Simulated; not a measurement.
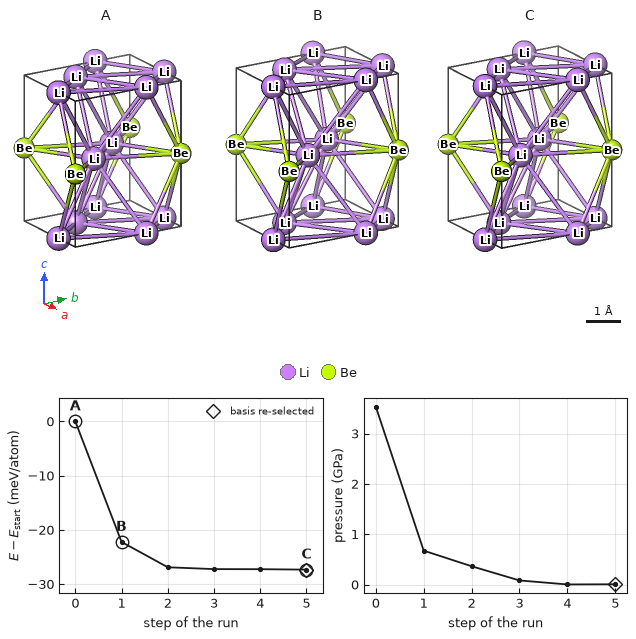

Frames of a relaxation of crystalline Li$_{5}$Be (a generated structure, set up in P-62m), marked on the history of the run. A ball-and-stick model of the cell of the calculation, seen slightly off an axis.

Computed with DFT PBE, scalar-relativistic, plane waves, PAW. Set-up: plane-wave cutoff 420 eV; k-point mesh 12 × 12 × 8; occupations gaussian; smearing width 0.1 eV; no spin polarisation; cell and atoms relaxed; force threshold 0.01 eV/Å; at most 80 steps.

### Describe the path.

Over 4 accepted moves (5 points after the start) the energy falls by 27.3 meV per atom. Largest force component: 0.31 eV/Å at the start, 0.00055 eV/Å at the end. Pressure: 3.54 GPa at the start and 0.01 GPa at the end. At 1 point the geometry stayed and the basis and grid were re-selected for the new cell (energy shift of 0.1 meV per atom at most each time). The largest moves relative to the cell, 0.090 Å, are those of Li atoms. Be stays in place. The volume changes by +14.5 %, with a = b 4.725 → 4.929 Å (+4.3 %), c 4.377 → 4.604 Å (+5.2 %). Near-neighbour distances that change, for instance: Li–Li 2.748 → 2.949 Å, Li–Li 2.703 → 2.863 Å, Li–Li 2.728 → 2.846 Å, Be–Li 2.728 → 2.846 Å. Bond angles that change, for instance: Li–Be–Li 109.3° → 112.8°, Li–Be–Li 60.1° → 57.3°. The space group stays P-62m (No. 189). Energy changes below include the shifts from bases selected anew. From step 0 to 1: Li atoms move most (0.15 Å), volume +12.1 %, energy −22.2 meV per atom. From step 1 to 5: Li atoms move most (0.06 Å), volume +2.1 %, energy −5.1 meV per atom.

Cost: the PBE cell relaxation behind this (6 atoms in its input) took 65 s (wall time) on one thread of Intel Xeon Platinum 8488C (Sapphire Rapids), with a peak memory of 0.49 GiB. Command: `dft run input.yaml --threads 1 --pin off --max-ram 2048MiB --backend cpu --events-out ev --progress --plain --runs-dir out`. The host was shared, so the time is rough. The program was a development build.
